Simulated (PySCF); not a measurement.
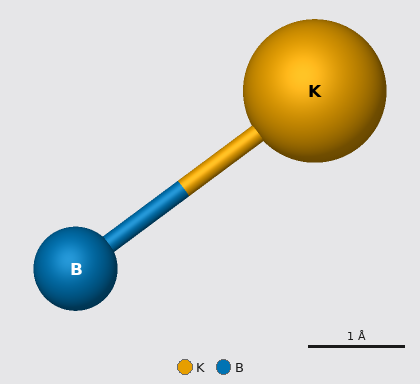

A diatomic species, drawn at its PBE/aug-cc-pVDZ-DK/X2C (UKS) bond length. The species has charge −1 and is a spin doublet. Singly occupied orbitals: π↑. Program: PySCF 2.14.0; spin-free X2C-1e, Gaussian nucleus.

Give the equilibrium distance, the harmonic wavenumber and the dissociation energy to ground-configuration atoms with PBE/aug-cc-pVDZ-DK/X2C (UKS); PBE0/aug-cc-pVDZ-DK/X2C (UKS).

The species is KB(-).

| level | r_e (Å) | ω_e (cm⁻¹) | D_e (eV) |
| --- | --- | --- | --- |
| PBE/aug-cc-pVDZ-DK/X2C (UKS) | 3.113 | 189 | 1.20 |
| PBE0/aug-cc-pVDZ-DK/X2C (UKS) | 3.081 | 203 | 1.11 |

The determinant isn't a pure spin state (⟨S²⟩ up to 1.60).
